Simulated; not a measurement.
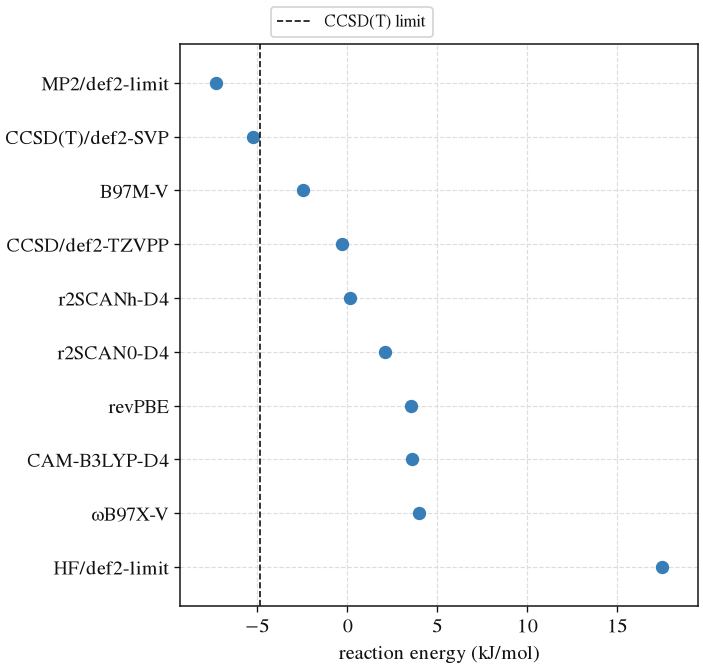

Electronic reaction energy of InNH₄ ([NH2][InH2]) + C₂H₇N (CNC) → C₂H₈InN (C[N](C)[InH2]) + NH₃ (N) (SMILES in brackets) at several levels (functionals in def2-TZVPP unless a basis is named), isolated molecules at PBE0-D4 triple-zeta geometries, minima by their frequencies, no zero-point or thermal terms. The line is frozen-core CCSD(T) at the basis limit (MP2 extrapolated from triple and quadruple zeta, plus CCSD(T) less MP2 in a smaller set). No dispersion term is added to revPBE. The distance of CCSD(T)/def2-SVP and CCSD/def2-TZVPP to the limit includes basis error. Core potentials past Kr.

Question: What do zero-point energy and temperature add?

Answer: Zero-point change −2.9 kJ/mol; at 298.15 K and 1 bar the CCSD(T) limit plus thermal terms gives an enthalpy of reaction of −5.8 and a free energy of 0.6 kJ/mol (harmonic PBE0-D4 modes, ideal gas).

Question: Give the values.

Answer:
| level | kJ/mol | less CCSD(T) limit |
| --- | --- | --- |
| MP2/def2-limit | −7.3 | −2.5 |
| CCSD(T)/def2-SVP | −5.3 | −0.4 |
| B97M-V | −2.5 | 2.4 |
| CCSD/def2-TZVPP | −0.3 | 4.5 |
| r2SCANh-D4 | 0.2 | 5.0 |
| r2SCAN0-D4 | 2.1 | 6.9 |
| revPBE | 3.5 | 8.4 |
| CAM-B3LYP-D4 | 3.6 | 8.4 |
| ωB97X-V | 4.0 | 8.8 |
| HF/def2-limit | 17.5 | 22.3 |
| CCSD(T) limit | −4.8 | 0.0 |

Caveats: outer-core shells are correlated without core-valence functions, which makes the correlated values less sure; spin-orbit coupling is left out, and with In it can shift these values.
